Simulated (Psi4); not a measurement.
# CH2N2 (methanediimine): SVWN5/def2-TZVP

What is the vertical singlet–triplet gap of CH2N2 (methanediimine) at SVWN5/def2-TZVP? 

The results are computed with Psi4 1.11.

1 further run of the same task is left out (set aside as unsound or not needed).

**1. The system as given**

CH2N2: 5 atoms, total charge 0, spin state singlet. As SMILES, `N=C=N`. The shape is that of a PBE0-D4/def2-TZVP optimisation.

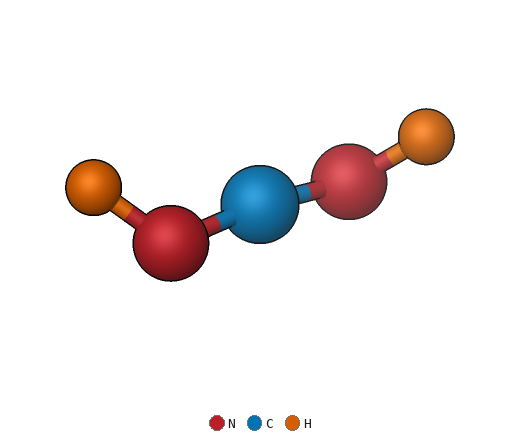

The structure, seen from a chosen angle (nitrogen red, carbon blue, hydrogen orange).

**2. Energy and forces at SVWN5/def2-TZVP**

The input, ch2n2.xyz:

```xyz
5
CH2N2
N     -1.223010    -0.197100    -0.034990
C     -0.008090    -0.139620    -0.075660
N      1.197320    -0.245880    -0.204970
H     -1.767940     0.622550    -0.262140
H      1.801730    -0.039940     0.577760
```

The input, ch2n2.py:

```python
import psi4

psi4.set_memory('2200 MB')
psi4.set_num_threads(1)
psi4.set_output_file('psi4.out', False)

with open('ch2n2.xyz') as f:
    atoms = ''.join(f.readlines()[2:])
mol = psi4.geometry('0 1\n' + atoms + 'symmetry c1\nno_reorient\nno_com')

psi4.set_options({
    'basis': 'def2-TZVP',
    'puream': True,
    'e_convergence': 1e-09,
    'd_convergence': 1e-08,
    'scf_type': 'pk',
    'dft_radial_points': 99,
    'dft_spherical_points': 590,
})

E, wfn = psi4.gradient("scf", dft_functional={"name": "SVWN5", "x_functionals": {"LDA_X": {}}, "c_functionals": {"LDA_C_VWN": {}}}, return_wfn=True)
psi4.oeprop(wfn, "MULLIKEN_CHARGES", "WIBERG_LOWDIN_INDICES", "LOWDIN_CHARGES", title="SCF")
print('gradient / Eh bohr^-1')
print(E.np.round(6))
print(f'energy = {wfn.energy():.10f} Eh')
```

Launch:

```sh
$ python ch2n2.py
```

psi4.out:

```text
[...]
  Running in c1 symmetry.
[...]
  Nuclear repulsion =   60.379960303227129
[...]
  Multiplicity = 1
[...]
  Nalpha       = 11
  Nbeta        = 11
[...]
    Number of basis functions: 105
[...]
   @RKS iter   1:  -147.21320450734763   -1.59112e-02   9.39171e-03 ADIIS/DIIS
[...]
   @RKS iter  11:  -147.61227458094814   -1.32161e-11   3.60681e-09 DIIS
[...]
    Orbital Energies [Eh]
    ---------------------
    Doubly Occupied:
       1A    -13.874005     2A    -13.873975     3A     -9.876614
       4A     -0.880485     5A     -0.823144     6A     -0.544524
       7A     -0.505393     8A     -0.377773     9A     -0.370768
      10A     -0.259951    11A     -0.259438
[...]
  @RKS Final Energy:  -147.61227458094814
   => Energetics <=
    Nuclear Repulsion Energy =             60.3799603032271293
    One-Electron Energy =                -319.9468330102005211
    Two-Electron Energy =                 130.6097736411105927
    DFT Exchange-Correlation Energy =     -18.6551755150853218
    Empirical Dispersion Energy =           0.0000000000000000
    VV10 Nonlocal Energy =                  0.0000000000000000
    Total Energy =                       -147.6122745809481387
[...]
 Multipole Moments:
 ------------------------------------------------------------------------------------
     Multipole            Electronic (a.u.)      Nuclear  (a.u.)        Total (a.u.)
 ------------------------------------------------------------------------------------
 L = 1.  Multiply by 2.5417464519 to convert [e a0] to [Debye]
 Dipole X            :          0.4088469           -0.3677029            0.0411440
 Dipole Y            :          7.0526956           -6.3418642            0.7108314
 Dipole Z            :          3.8206578           -3.4356355            0.3850223
 Magnitude           :                                                    0.8094543
[...]
  -Total Gradient:
     Atom            X                  Y                   Z
    ------   -----------------  -----------------  -----------------
       1       -0.002054326738     0.004618390803    -0.001040926793
       2        0.000077216244     0.001373986969     0.000746488593
       3        0.002415748639     0.001445444513     0.004319161253
       4        0.007011588834    -0.006104823678     0.001613194229
       5       -0.007450211248    -0.001332878989    -0.005637834316
[...]
  Mulliken Charges: (a.u.)
   Center  Symbol    Alpha    Beta     Spin     Total
       1     N     3.62178  3.62178  0.00000 -0.24357
       2     C     3.02366  3.02366  0.00000 -0.04732
       3     N     3.62179  3.62179  0.00000 -0.24359
       4     H     0.36638  0.36638  0.00000  0.26724
       5     H     0.36638  0.36638  0.00000  0.26723
   Total alpha = 11.00000, Total beta = 11.00000, Total charge =  0.00000
  Lowdin Charges: (a.u.)
   Center  Symbol    Alpha    Beta     Spin     Total
       1     N     3.50645  3.50645  0.00000 -0.01291
[...]
```

On the terminal:

```text
gradient / Eh bohr^-1
[[-2.054e-03  4.618e-03 -1.041e-03]
 [ 7.700e-05  1.374e-03  7.460e-04]
 [ 2.416e-03  1.445e-03  4.319e-03]
 [ 7.012e-03 -6.105e-03  1.613e-03]
 [-7.450e-03 -1.333e-03 -5.638e-03]]
energy = -147.6122745809 Eh
```

Wall time 17 s (1 thread of AMD EPYC 7R43 (Zen 3), shared host); peak memory 0.63 GiB.

**3. The triplet: the energy at USVWN5/def2-TZVP**

The input, job.dat:

```
memory 2200 mb

molecule {
  0 3
  N     -2.31115395    -0.37246502    -0.06612152
  C     -0.01528788    -0.26384356    -0.14297668
  N      2.26260688    -0.46464586    -0.38733716
  H     -3.34092240     1.17644900    -0.49537281
  H      3.40477625    -0.07547566     1.09180817
  units au
  symmetry c1
  no_reorient
  no_com
}

set globals {
  basis                def2-TZVP
  reference            uks
  puream               true
  e_convergence        1e-09
  d_convergence        1e-08
  scf_type             pk
  dft_radial_points    99
  dft_spherical_points 590
  maxiter              100
}

energy_value, wavefunction = energy('scf', dft_functional={"name": "SVWN5", "x_functionals": {"LDA_X": {}}, "c_functionals": {"LDA_C_VWN": {}}}, return_wfn=True)
oeprop(wavefunction, 'QUADRUPOLE', 'MAYER_INDICES', 'MULLIKEN_CHARGES', title='SCF')
```

Launch:

```sh
$ psi4 -i job.dat -o job.out -n 1
```

job.out, cut to the lines that bear on the results:

```text
[...]
  Running in c1 symmetry.
[...]
  Nuclear repulsion =   60.379960346699470
[...]
  Multiplicity = 3
[...]
  Nalpha       = 12
  Nbeta        = 10
[...]
    Number of basis functions: 105
[...]
   @UKS iter   1:  -147.02357766570347    1.73716e-01   8.37642e-03 ADIIS/DIIS
[...]
   @UKS iter  30:  -147.38870070291816   -1.70530e-12   2.73022e-09 DIIS
[...]
   @S^2 Observed:                2.001999931E+00
[...]
  @UKS Final Energy:  -147.38870070291816
   => Energetics <=
    Nuclear Repulsion Energy =             60.3799603466994697
    One-Electron Energy =                -319.5564311571854432
    Two-Electron Energy =                 130.4573514646745025
    DFT Exchange-Correlation Energy =     -18.6695813571066935
    Empirical Dispersion Energy =           0.0000000000000000
    VV10 Nonlocal Energy =                  0.0000000000000000
    Total Energy =                       -147.3887007029181575
[...]
 Multipole Moments:
 ------------------------------------------------------------------------------------
     Multipole            Electronic (a.u.)      Nuclear  (a.u.)        Total (a.u.)
 ------------------------------------------------------------------------------------
 L = 1.  Multiply by 2.5417464519 to convert [e a0] to [Debye]
 Dipole X            :          0.3891476           -0.3677029            0.0214447
 Dipole Y            :          6.6997560           -6.3418642            0.3578918
 Dipole Z            :          3.6302686           -3.4356355            0.1946331
 Magnitude           :                                                    0.4079565
 L = 2.  Multiply by 1.3450342976 to convert [e a0^2] to [Debye ang]
 Quadrupole XX       :       -108.4985234           95.9814234          -12.5171000
 Quadrupole XY       :          4.2984120           -5.4966093           -1.1981973
[...]
  Mulliken Charges: (a.u.)
   Center  Symbol    Alpha    Beta     Spin     Total
       1     N     3.88201  3.25131  0.63070 -0.13332
       2     C     3.35009  2.81181  0.53827 -0.16190
       3     N     3.88241  3.25108  0.63132 -0.13349
       4     H     0.44297  0.34282  0.10014  0.21421
       5     H     0.44253  0.34297  0.09956  0.21450
   Total alpha = 12.00000, Total beta = 10.00000, Total charge =  0.00000
  Mayer Bond Indices:
  Total Bond Index:
[...]
```

It took 37 s on 1 thread of AMD EPYC 7R43 (Zen 3), shared host; peak memory 0.64 GiB.

**4. Outcome**

At SVWN5/def2-TZVP:

| quantity | value |
| --- | --- |
| singlet: total energy | -147.61227 Eh |
| singlet: dipole moment | 2.06 D |
| singlet: HOMO energy | -7.06 eV |
| singlet: LUMO energy | -0.53 eV |
| singlet: HOMO–LUMO gap | 6.53 eV |
| singlet: largest force on an atom | 0.485 eV/Å |
| triplet: total energy | -147.38870 Eh |
| triplet: dipole moment | 1.04 D |
| triplet: HOMO energy (highest over α and β) | -1.16 eV |
| triplet: ⟨S²⟩ | 2.002 |
| vertical energy of the triplet above the singlet | 6.084 eV |

In words: At this shape the triplet lies 6.08 eV (140 kcal/mol) above the singlet. The largest force (singlet) is 0.49 eV/Å: the shape isn't a stationary point for this species at this level. Mulliken charges (triplet) run from -0.16 on C2 to +0.21 on H5; they depend strongly on the basis.
